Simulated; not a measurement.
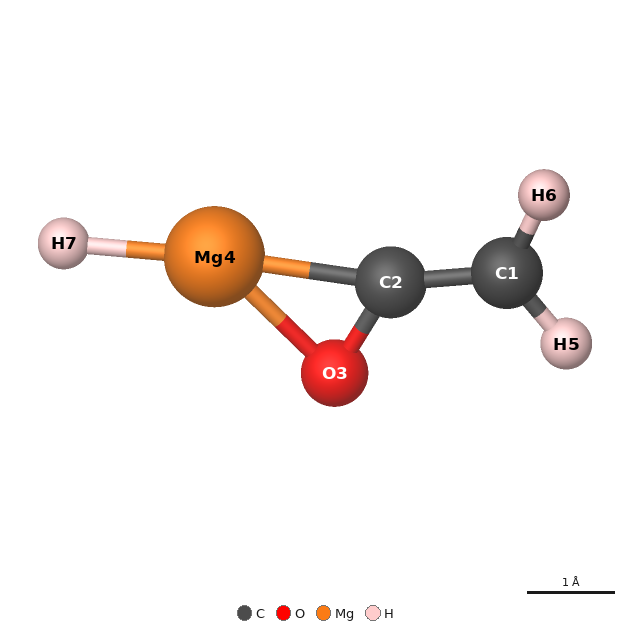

Orthographic view with a scale bar. State: charge −1, singlet. Computed geometry: PBE-D4/def2-SVPD optimisation. No frequency run is at hand to confirm it as a minimum.

Give an XYZ file in the frame of the picture: x to the right, y up, z towards the viewer, origin at the mean of the atomic positions.

```xyz
7
C2H3MgO
C    1.54   0.09   0.21
C    0.19  -0.02   0.01
O   -0.46  -1.07  -0.53
Mg  -1.86   0.28  -0.07
H    2.23  -0.73  -0.09
H    1.97   1.00   0.66
H   -3.61   0.44  -0.19
```

The calculation behind this (7 atoms in its input) needed 15 s of wall time on 2 threads of Arm Neoverse V1. The host was shared, so the time is rough. The program was a development build.
